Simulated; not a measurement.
# Layer-resolved density of states of TaSi₂N₄ monolayer

The density of states of TaSi₂N₄ monolayer, projected onto the atoms of each layer (PBE-D3(BJ), 18 × 18 k-points in the plane). Symbols along the top name the layers, the dashed line is the Fermi level. The brightest or darkest 1 % of values share one colour.

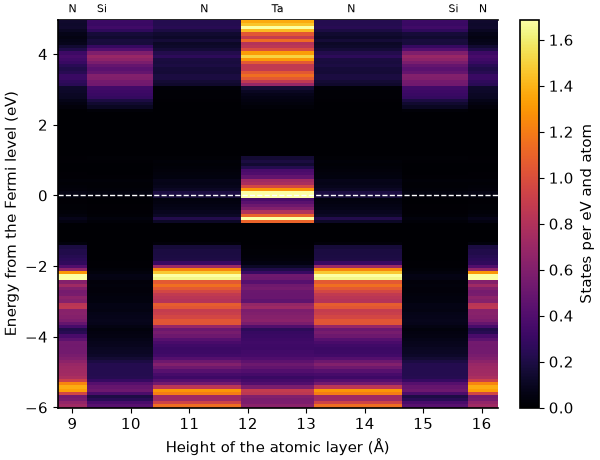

Within 1 eV of the Fermi level the Ta layer at 12.5 Å has the most states, 0.76 per eV and atom, and the Si layers at 9.5 and 15.5 Å the fewest, 0.01. Spin–orbit coupling is left out. Whether such a sheet can be made isn't tested here.

Unless a measurement is named, the values are calculated.

The run (SCF, bands and DOS, PBE-D3(BJ), spin-polarised, TaSi2N4, 7 atoms, k-mesh 18×18×1, cutoff 420 eV) took 2.1 min on 2 threads of Arm Neoverse N1, shared host.
